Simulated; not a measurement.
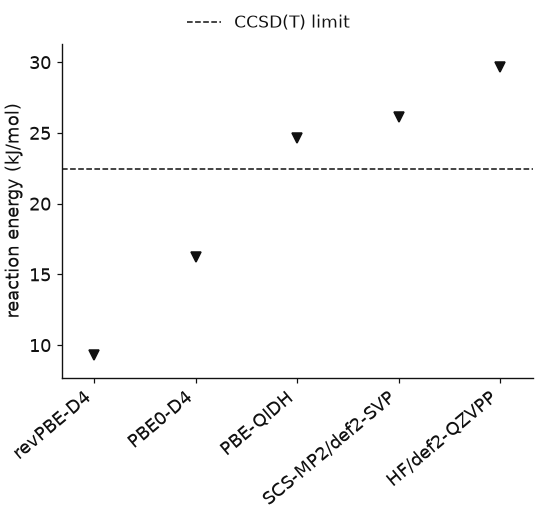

Electronic reaction energy of C₃H₈Te (CC[Te]C) + CHF₃ (FC(F)F) → C₂H₃F₃Te (C[Te]C(F)(F)F) + C₂H₆ (CC) (SMILES in brackets) at several levels (functionals in def2-TZVPP unless a basis is named), isolated molecules at PBE0-D4 triple-zeta geometries, minima by their frequencies, no zero-point or thermal terms. The line is frozen-core CCSD(T) at the basis limit (MP2 extrapolated from triple and quadruple zeta, plus CCSD(T) less MP2 in a smaller set). PBE-QIDH holds a correlation term that converges slowly with the basis, so part of the distance to the limit is basis error. No dispersion term is added to PBE-QIDH. The distance of SCS-MP2/def2-SVP to the limit includes basis error. Core potentials past Kr.

### What range do the values span, the line included?

From 9.3 kJ/mol (revPBE-D4) to 29.7 kJ/mol (HF/def2-QZVPP).

### Give the values.

```tsv
level	kJ/mol	less CCSD(T) limit
revPBE-D4	9.3	−13.1
PBE0-D4	16.2	−6.2
PBE-QIDH	24.6	2.2
SCS-MP2/def2-SVP	26.1	3.7
HF/def2-QZVPP	29.7	7.2
CCSD(T) limit	22.4	0.0
```

Known limits of this run: outer-core shells are correlated without core-valence functions, which makes the correlated values less sure; spin-orbit coupling is left out, and with Te it can shift these values; one conformer of each flexible molecule.
